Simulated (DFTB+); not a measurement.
## Geometry relaxation, with input and output: TiCl$_{4}$

The run: geometry relaxation of TiCl$_{4}$. Method and program: GFN1-xTB, R-SCC, dispersion built in (DFTB+ 25.1).

The geometry comes from this level: GFN2-xTB.

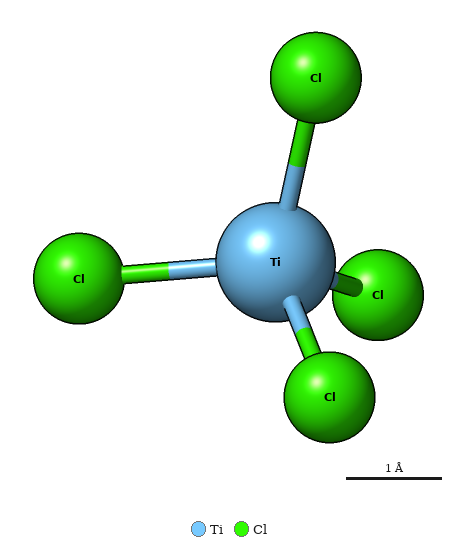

*The starting structure (ball-and-stick view, seen at a tilt). Sticks mark near contacts.*

Bond lengths as drawn: Cl–Ti 2.11 Å.

## The input (dftb_in.hsd)
```
Geometry = GenFormat {
  <<< "geo.gen"
}
Driver = GeometryOptimisation {
  Optimiser = Rational {}
  MaxSteps = 200
  Convergence {
    GradElem = 0.001
  }
  AppendGeometries = Yes
}
Hamiltonian = xTB {
  Method = "GFN1-xTB"
  SCCTolerance = 1e-08
  Filling = Fermi {
    Temperature [Kelvin] = 300
  }
}
Analysis {
  PrintForces = Yes
}
Options {
  WriteResultsTag = Yes
}
InputVersion = 25.1
```

## File geo.gen
```
5 C
Ti Cl
   1  1      0.000040     -0.000070      0.000040
   2  2      0.009540     -0.014670      2.111080
   3  2      1.987200      0.009820     -0.712700
   4  2     -1.002440      1.726090     -0.687230
   5  2     -0.994330     -1.721180     -0.711190
```

Hardware: 1 thread of Intel Xeon (Granite Rapids), 192 GiB of memory available, shared host.

Launch command:
```bash
dftb+ > output.log
```

## Output
```
|  DFTB+ development version (commit: a23bfb2)

Reading input file 'dftb_in.hsd'
Parser version: 14

--------------------------------------------------------------------------------

Processed input in HSD format written to 'dftb_pin.hsd'

Starting initialization...
--------------------------------------------------------------------------------
OpenMP threads:              1
Chosen random seed:          275213605
Current stacksize:           unlimited
Mode:                        Geometry optimisation relaxation
Self consistent charges:     Yes
SCC-tolerance:                 0.100000E-07
Max. scc iterations:                    100
Shell resolved Hubbard:      Yes
Spin polarisation:           No
Nr. of up electrons:            16.000000
Nr. of down electrons:          16.000000
Periodic boundaries:         No
Electronic solver:           Relatively robust
Mixer:                       Broyden mixer
Mixing parameter:                  0.200000
Nr. of chrg. vec. in memory:            100
Max. SCC-cycles:                        100
Max. nr. of geometry steps:             200
tblite library version:      0.3.0
-> parametrization:          GFN1-xTB
-> repulsion:                Yes
-> dispersion:               Yes
-> halogen bonding:          Yes
-> electrostatics:           Yes
   -> isotropic:             Yes
   -> anisotropic:           No
   -> third-order:           Yes
Electronic temperature:              0.950045E-03 H      0.258520E-01 eV
Initial charges:             Set automatically (system chrg:   0.000E+00)
Included shells:            Ti:  d, s, p
                            Cl:  s, p, d
Extra options:
                             Mulliken analysis
                             Force calculation
Force type                   original

--------------------------------------------------------------------------------

***  Geometry step: 0

 iSCC Total electronic   Diff electronic      SCC error
    1   -0.17367315E+02    0.00000000E+00    0.15956951E+01
    2   -0.18530862E+02   -0.17367315E+02    0.93878007E+00
    3   -0.18532068E+02   -0.11635467E+01    0.76317878E+00
    4   -0.18500286E+02   -0.12058841E-02    0.31634526E+00
    5   -0.18533850E+02    0.31781499E-01    0.67965067E-02
    6   -0.18533870E+02   -0.33563689E-01    0.26563072E-02
    7   -0.18533871E+02   -0.19515614E-04    0.98317639E-03
    8   -0.18533870E+02   -0.91241433E-06    0.14815232E-02
    9   -0.18533871E+02    0.31958098E-06    0.10830566E-03
   10   -0.18533871E+02   -0.35974545E-06    0.83408674E-06
   11   -0.18533871E+02   -0.21938966E-08    0.58433397E-07
   12   -0.18533871E+02   -0.11723955E-12    0.64393985E-07
   13   -0.18533871E+02    0.00000000E+00    0.12678953E-08

Total Energy:                      -18.4834111829 H         -502.9592 eV
Extrapolated to 0K:                -18.4834111829 H         -502.9592 eV
Total Mermin free energy:          -18.4834111829 H         -502.9592 eV
Force related energy:              -18.4834111829 H         -502.9592 eV

total energy  -1.8483411E+01 H       energy change -1.8483411E+01 H
gradient norm  1.2778287E-02 H/a0    max. gradient  6.3933775E-03 H/a0
step length    0.0000000E+00 a0      max. step      0.0000000E+00 a0

--------------------------------------------------------------------------------

***  Geometry step: 1

 iSCC Total electronic   Diff electronic      SCC error
    1   -0.18532833E+02    0.00000000E+00    0.83551993E-02
    2   -0.18532835E+02    0.10375577E-02    0.24378195E-02
    3   -0.18532835E+02   -0.19049388E-05    0.32735075E-02
    4   -0.18532836E+02   -0.24703574E-06    0.28881043E-03
    5   -0.18532836E+02   -0.49035253E-06    0.26817069E-04
    6   -0.18532836E+02   -0.20713955E-08    0.22778993E-05
    7   -0.18532836E+02   -0.76170181E-10    0.16693108E-06
    8   -0.18532836E+02   -0.32684966E-12    0.95758828E-07
    9   -0.18532836E+02   -0.71054274E-14    0.75591275E-10

Total Energy:                      -18.4835599071 H         -502.9633 eV
Extrapolated to 0K:                -18.4835599071 H         -502.9633 eV
Total Mermin free energy:          -18.4835599071 H         -502.9633 eV
Force related energy:              -18.4835599071 H         -502.9633 eV

total energy  -1.8483560E+01 H       energy change -1.4872422E-04 H
gradient norm  1.0507099E-02 H/a0    max. gradient  5.2556698E-03 H/a0
step length    1.2778287E-02 a0      max. step      6.3933775E-03 a0

--------------------------------------------------------------------------------

***  Geometry step: 2

 iSCC Total electronic   Diff electronic      SCC error
    1   -0.18527965E+02    0.00000000E+00    0.38412853E-01
    2   -0.18528006E+02    0.48703217E-02    0.10996442E-01
    3   -0.18528011E+02   -0.40453481E-04    0.15240436E-01
    4   -0.18528022E+02   -0.52512722E-05    0.13215128E-02
    5   -0.18528022E+02   -0.11103923E-04    0.46180400E-03
    6   -0.18528022E+02   -0.47003404E-07    0.10371225E-04
    7   -0.18528022E+02   -0.24064907E-07    0.91465885E-05
    8   -0.18528022E+02    0.30020431E-11    0.28494926E-06
    9   -0.18528022E+02   -0.75139894E-11    0.30222824E-08

Total Energy:                      -18.4838829957 H         -502.9720 eV
Extrapolated to 0K:                -18.4838829957 H         -502.9720 eV
Total Mermin free energy:          -18.4838829957 H         -502.9720 eV
Force related energy:              -18.4838829957 H         -502.9720 eV

total energy  -1.8483883E+01 H       energy change -3.2308859E-04 H
gradient norm  6.1747331E-04 H/a0    max. gradient  3.0409135E-04 H/a0
step length    5.8910470E-02 a0      max. step      2.9468822E-02 a0

Geometry converged

--------------------------------------------------------------------------------
--------------------------------------------------------------------------------
SCC                                    +       0.02 ( 59.1%)       0.02 ( 58.5%)
--------------------------------------------------------------------------------
Missing                                +       0.02 ( 40.9%)       0.02 ( 41.5%)
Total                                  =       0.04 (100.0%)       0.04 (100.0%)
--------------------------------------------------------------------------------
```

## File detailed.out
```
Fermi distribution function

Geometry optimization step: 2

********************************************************************************
 iSCC Total electronic   Diff electronic      SCC error
    9   -0.18528022E+02   -0.75139894E-11    0.30222824E-08
********************************************************************************

 Total charge:    -0.00000000

 Atomic gross charges (e)
 Atom           Charge
    1       0.65714483
    2      -0.16429354
    3      -0.16428567
    4      -0.16427587
    5      -0.16428975

Nr. of electrons (up):     32.00000000
Atom populations (up)
 Atom       Population
    1       3.34285517
    2       7.16429354
    3       7.16428567
    4       7.16427587
    5       7.16428975

l-shell populations (up)
 Atom Sh.   l       Population
    1   1   2       1.40849612
    1   2   0       0.89539918
    1   3   1       1.03895987
    2   1   0       1.81900412
    2   2   1       5.35132916
    2   3   2      -0.00603974
    3   1   0       1.81900177
    3   2   1       5.35132378
    3   3   2      -0.00603988
    4   1   0       1.81900174
    4   2   1       5.35131403
    4   3   2      -0.00603990
    5   1   0       1.81900322
    5   2   1       5.35132633
    5   3   2      -0.00603980

Orbital populations (up)
 Atom Sh.   l   m       Population  Label
    1   1   2  -2       0.33995574  d_xy
    1   1   2  -1       0.24347623  d_yz
    1   1   2   0       0.24224823  d_z2
    1   1   2   1       0.29077194  d_xz
    1   1   2   2       0.29204399  d_x2-y2
    1   2   0   0       0.89539918  s
    1   3   1  -1       0.34632007  p_y
    1   3   1   0       0.34632095  p_z
    1   3   1   1       0.34631885  p_x
    2   1   0   0       1.81900412  s
    2   2   1  -1       1.85094916  p_y
    2   2   1   0       1.64942396  p_z
    2   2   1   1       1.85095605  p_x
    2   3   2  -2      -0.00166119  d_xy
    2   3   2  -1      -0.00210729  d_yz
    2   3   2   0      -0.00210978  d_z2
    2   3   2   1      -0.00008207  d_xz
    2   3   2   2      -0.00007940  d_x2-y2
    3   1   0   0       1.81900177  s
    3   2   1  -1       1.85094991  p_y
    3   2   1   0       1.82798388  p_z
    3   2   1   1       1.67238999  p_x
    3   3   2  -2      -0.00074260  d_xy
    3   3   2  -1      -0.00184016  d_yz
    3   3   2   0      -0.00040474  d_z2
    3   3   2   1      -0.00126783  d_xz
    3   3   2   2      -0.00178456  d_x2-y2
    4   1   0   0       1.81900174  s
    4   2   1  -1       1.71620908  p_y
    4   2   1   0       1.82959453  p_z
    4   2   1   1       1.80551043  p_x
    4   3   2  -2      -0.00072008  d_xy
    4   3   2  -1      -0.00075746  d_yz
    4   3   2   0      -0.00148855  d_z2
    4   3   2   1      -0.00167276  d_xz
    4   3   2   2      -0.00140105  d_x2-y2
    5   1   0   0       1.81900322  s
    5   2   1  -1       1.71700203  p_y
    5   2   1   0       1.82808543  p_z
    5   2   1   1       1.80623886  p_x
    5   3   2  -2      -0.00074124  d_xy
    5   3   2  -1      -0.00076148  d_yz
    5   3   2   0      -0.00148342  d_z2
    5   3   2   1      -0.00165837  d_xz
    5   3   2   2      -0.00139529  d_x2-y2

Fermi level:                        -0.4481526345 H          -12.1949 eV
Band energy:                       -20.3792562188 H         -554.5478 eV
TS:                                  0.0000000000 H            0.0000 eV
Band free energy (E-TS):           -20.3792562188 H         -554.5478 eV
Extrapolated E(0K):                -20.3792562188 H         -554.5478 eV
Input / Output electrons (q):     32.0000000000     32.0000000000

Energy H0:                         -18.5782183679 H         -505.5390 eV
Energy SCC:                          0.0501961720 H            1.3659 eV
Total Electronic energy:           -18.5280221958 H         -504.1731 eV
Repulsive energy:                    0.0475330501 H            1.2934 eV
Halogen correction energy:           0.0000000000 H            0.0000 eV
Total energy:                      -18.4838829957 H         -502.9720 eV
Extrapolated to 0:                 -18.4838829957 H         -502.9720 eV
Total Mermin free energy:          -18.4838829957 H         -502.9720 eV
Force related energy:              -18.4838829957 H         -502.9720 eV

Non-constrained calculation

SCC converged

Full geometry written in geo_end.{xyz|gen}

Total Forces
    1     -0.000002248129     -0.000001728329      0.000003771825
    2      0.000002346145     -0.000002729726      0.000304091352
    3      0.000291702097     -0.000001571553     -0.000103586511
    4     -0.000149771545      0.000257431529     -0.000101205096
    5     -0.000142028568     -0.000251401922     -0.000103071571

Maximal derivative component:        0.304091E-03 au

Dipole moment:    0.00009452   -0.00009779    0.00002197 au
Dipole moment:    0.00024025   -0.00024856    0.00005583 Debye

Geometry converged
```

## Trajectory as extended XYZ (Å, eV, eV/Å), 3 frames, from step=0 to step=2
```
5
Properties=species:S:1:pos:R:3 step=0 energy=-502.95924
Ti    0.0000   -0.0001    0.0000
Cl    0.0095   -0.0147    2.1111
Cl    1.9872    0.0098   -0.7127
Cl   -1.0024    1.7261   -0.6872
Cl   -0.9943   -1.7212   -0.7112
5
Properties=species:S:1:pos:R:3 step=1 energy=-502.96329
Ti    0.0000   -0.0001    0.0000
Cl    0.0096   -0.0147    2.1145
Cl    1.9904    0.0098   -0.7138
Cl   -1.0041    1.7288   -0.6883
Cl   -0.9959   -1.7239   -0.7123
5
Properties=species:S:1:pos:R:3 step=2 energy=-502.97208
Ti    0.0000   -0.0001    0.0000
Cl    0.0096   -0.0148    2.1301
Cl    2.0051    0.0099   -0.7191
Cl   -1.0114    1.7416   -0.6934
Cl   -1.0033   -1.7367   -0.7176
```

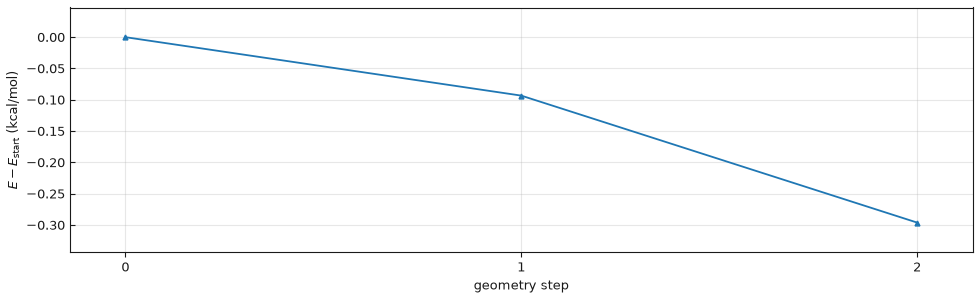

*Progress of the relaxation, step by step (steps are counted from 0).*

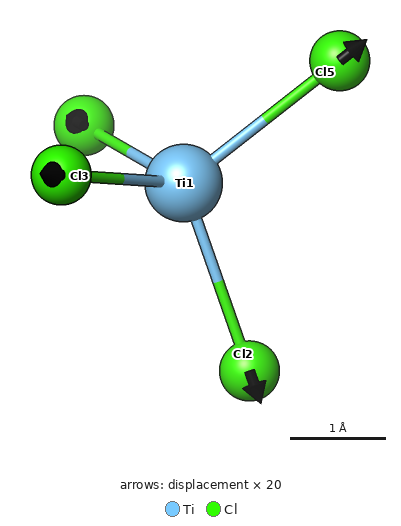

*The starting structure with the displacements as black arrows, magnified 20 times (ball-and-stick view, seen at a tilt). The two geometries are laid on each other by the best rigid fit.*

The largest moves after the best rigid fit, 0.019 Å, are those of Cl2, Cl3, Cl4 and Cl5. Ti stays in place. Distances before and after: Ti1–Cl2 2.111 → 2.130 Å. The energy falls by 0.30 kcal/mol in 2 geometry steps. (Atoms are counted from 1 in the order of the input.)

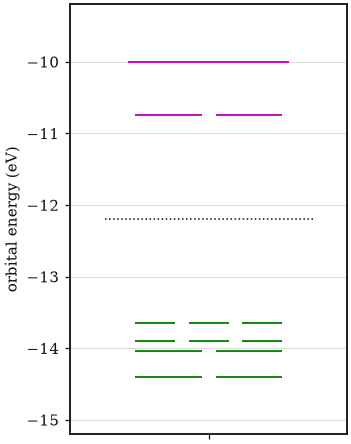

*Orbital energies near the frontier; the dotted line parts filled from empty levels, and levels within 0.02 eV of each other stand side by side.*

Highest filled −13.65 eV, lowest empty −10.74 eV, 2.91 eV apart.

## Results in brief

| quantity | value |
| --- | --- |
| outcome | converged |
| Mermin free energy | −18.483883 hartree |
| basis functions | 45 |
| largest force | 0.016 eV/Å |
| HOMO | −13.65 eV |
| LUMO | −10.74 eV |
| dipole moment | 0.00 D |
| peak memory | 0.071 GiB |

## Remarks

Settings chosen away from the usual ones: gtol.

Cost: the DFTB+ run behind this (5 atoms in its input) needed 0.08 s of wall time on one thread of Intel Xeon 6975P-C (Granite Rapids). The machine was shared with other jobs.
